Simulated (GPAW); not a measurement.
## CrGe2N4 monolayer: dipole along the normal against field, fitted and tested on a withheld row

System: CrGe2N4 monolayer, 4 N, 2 Ge and 1 Cr in the cell. Cell as run: a = 2.929, b = 2.929, c = 23.475 Å, angles 90.0, 90.0, 120.0°, 7 atoms. From the study “CrGe2N4 monolayer in an electric field”.

Method: GPAW, PAW setups; layer in a repeated cell with vacuum, relaxation of atoms and in-plane cell; induced dipole against applied field (GPAW 26.7.0). Settings shared by all rows: cutoff 500 eV. The runs had no spin polarisation, so a magnetic state, which thin layers of d-metal atoms can have, wasn't tested. The layer's cell and atoms come from the relaxation; spin-orbit coupling and temperature are left out.

Computed values, one withheld:

| field (V/Å) | dipole along the normal (e·Å) |
| --- | --- |
| -0.2 | -0.0692 |
| -0.1 | -0.0346 |
| -0.05 | -0.0173 |
| 0 | 0.0014 |
| 0.05 | ? |
| 0.1 | 0.0346 |
| 0.2 | 0.0692 |
| 0.3 | 0.1038 |

Q: Choose a law, fit it, and give the withheld dipole along the normal (field = 0.05 V/Å).

**Law.** In a weak field the induced dipole is proportional to the field, so the points should lie on a straight line whose intercept is the permanent dipole. In symbols, p = c0 + c1 F, with dipole along the normal in e·Å.

**Fit.** Least squares on 7 rows: the means are 0.0357143 for F and 0.0125571 for the value; the sums about the means are Sxx = 0.183571 and Sxy = 0.0634657. So c1 = Sxy/Sxx = 0.345728 and c0 = 0.0125571 − c1 × 0.0357143 = 2.0973e-4.

| field (V/Å) | computed | fit | computed − fit |
| --- | --- | --- | --- |
| -0.2 | -0.0692 | -0.06894 | -0.00026 |
| -0.1 | -0.0346 | -0.03436 | -0.00024 |
| -0.05 | -0.0173 | -0.01708 | -0.00022 |
| 0 | 0.0014 | 0.00021 | 0.00119 |
| 0.1 | 0.0346 | 0.03478 | -0.00018 |
| 0.2 | 0.0692 | 0.06936 | -0.00016 |
| 0.3 | 0.1038 | 0.10393 | -0.00013 |

The slope, 0.346 e Å²/V, is the response of the cell; times 14.40 eV Å it is a polarisability volume α of 4.98 Å³. Over the cell's area of 7.432 Å², 4πα/A = 8.42 Å, which in a slab model is d (1 − 1/ε).

**Prediction.** At field = 0.05 V/Å the law predicts 0.01750 e·Å. The computed value is 0.0173 e·Å, 0.00020 below the prediction. The row lies between fitted rows, so this is an interpolation. The miss is smaller than the rms residual of the fit, 0.00049.

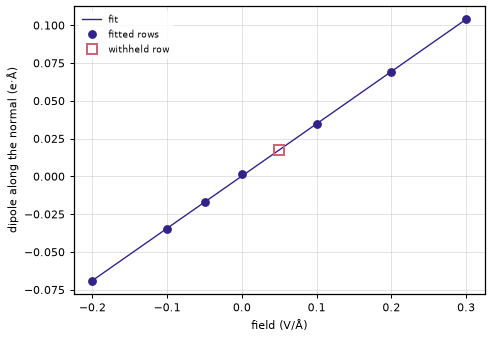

The rows, the fitted law and the withheld row.

Measured cost of this study's runs, whether or not they are used above (GPAW, whole script, PBE, CrGe2N4, 7 atoms, k-mesh 12×12, cutoff 500 eV): 8 runs, 95 s to 7.5 min each, on 1 thread of Intel Xeon Platinum 8259CL at 2.50GHz (Skylake/Cascade Lake), shared host.

[Hosts, paths, dates, database ids (printed as entryN), source tags and the programs' standing remarks are cut or masked in the printed files.]
